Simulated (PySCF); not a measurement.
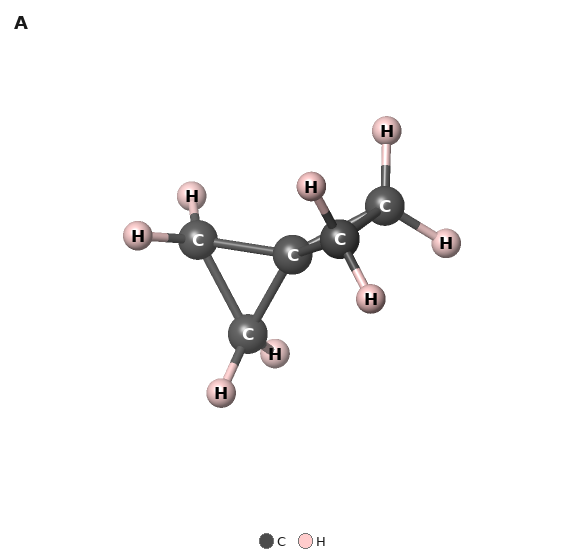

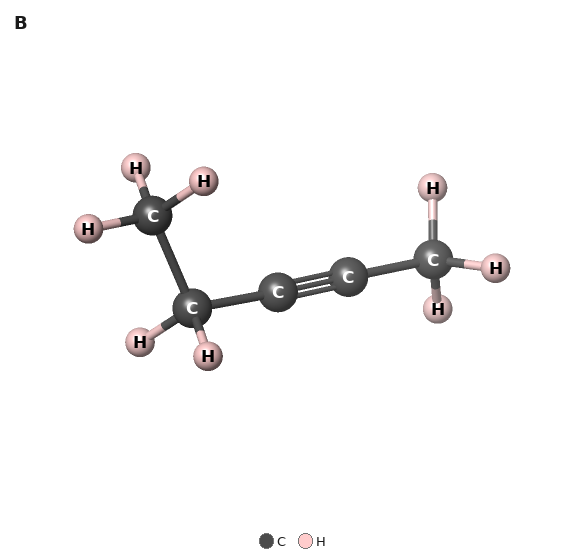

2 stationary structures of one formula. Geometries: GFN2-xTB. Electronic energies: B3LYP/def2-SVPD (PySCF 2.14.0), without zero-point energy. No frequency run is at hand to confirm each as a minimum.

> How are they related?

They are constitutional isomers of C5H8: A `C1CC12CC2`, B `CC#CCC`.

> Which structure is the most stable?

B is lowest; A lies 40.7 kJ/mol above it.

Of two timed runs behind this (TDDFT B3LYP/def2-SVPD; inputs of 13 atoms), the shorter took 15 s of wall time and the longer 17 s, on one thread (processor not recorded).
